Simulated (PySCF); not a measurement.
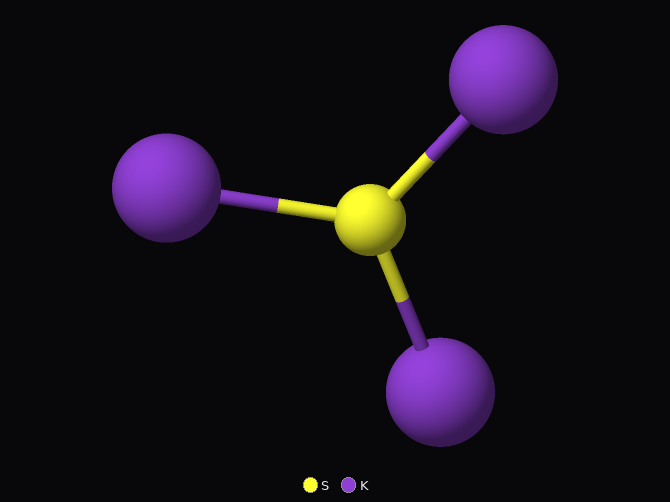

Rendered structure (ball-and-stick style).

State: charge +1, singlet.

Description:

The species is K3S(+). The point group is D3h. All atoms lie on one plane. Coordination: 1 S trigonal planar.

More results for the same structure follow; atom numbers are the same in all pictures, views and colours differ. The computed structure is the end point of a PBE0/def2-TZVP optimisation.

**Shape**

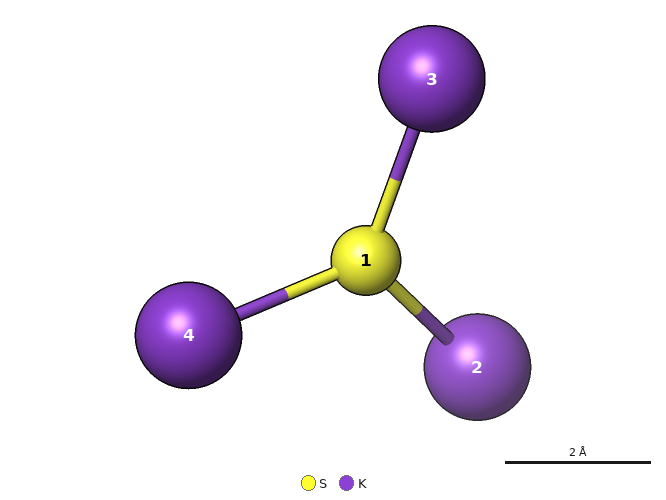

Atoms carry their numbers in the input.

Which atoms are bonded, and how long are the bonds?

```tsv
bond	length (Å)
S1–K2	2.832
S1–K3	2.832
S1–K4	2.832
```

**Charges**

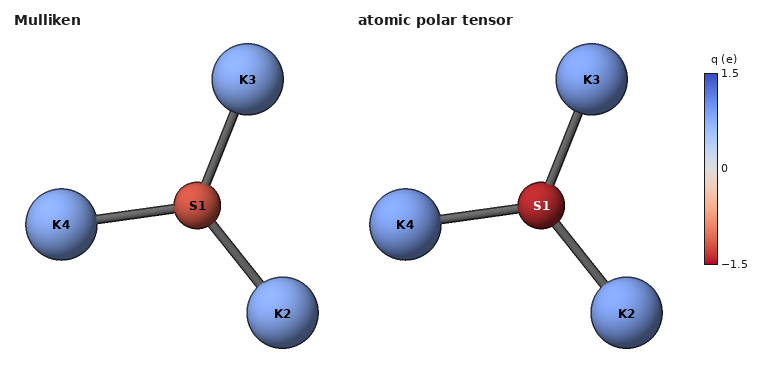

Atomic charges of one calculation by 2 schemes, on one colour scale. Level of theory: PBE0/def2-TZVP (PySCF 2.14.0).

Question: Which scheme gives the most polar picture (largest mean size of the charges)?

Answer: The atomic polar tensor charges are the largest in size here.

List the charges (e), one line for each set of equivalent atoms.

| atom | Mulliken | atomic polar tensor |
| --- | --- | --- |
| S1 | −1.15 | −1.38 |
| K2, K3, K4 | 0.72 | 0.79 |

**Electronic properties**

Level of theory: RKS-based PBE0, S def2-TZVP, K def2-TZVP; non-relativistic; density fitting (PySCF 2.14.0).

Question: What is the HOMO energy (Kohn–Sham orbital)?

Answer: −7.14 eV.

Question: Estimate the harmonic zero-point energy.

Answer: 5.3 kJ/mol.

Question: Estimate the ideal-gas entropy at 298 K (rigid rotor, harmonic).

Answer: 364.9 J/(mol K).

Question: Give the LUMO energy (Kohn–Sham orbital) at this level.

Answer: −3.66 eV.

**Vibrations**

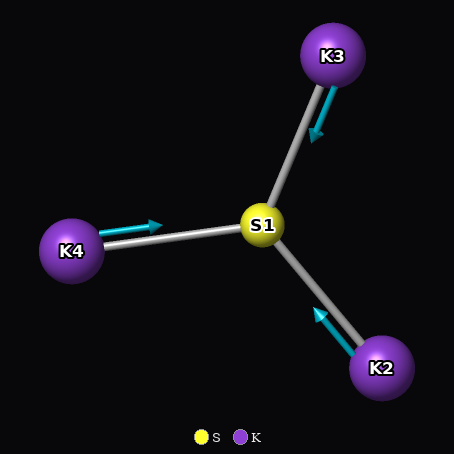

The arrows show one normal mode. Harmonic vibrations computed with RKS-based PBE0, S def2-TZVP, K def2-TZVP; non-relativistic; density fitting (PySCF 2.14.0) at a stationary point of the same level.

Question: Describe the motion.

Answer: Mostly in-phase stretching of 3 K–S bonds.

Question: Estimate its harmonic wavenumber.

Answer: 167 cm⁻¹, symmetry a1' in D3h, infrared intensity 0.0 km/mol; it is mode 4 of 6 counted from the lowest.

Mulliken values depend strongly on the basis set and can even reverse the polarity of a bond.

Run time: the PySCF run behind this (4 atoms in its input) needed 18 s of wall time on 4 threads (processor not recorded).
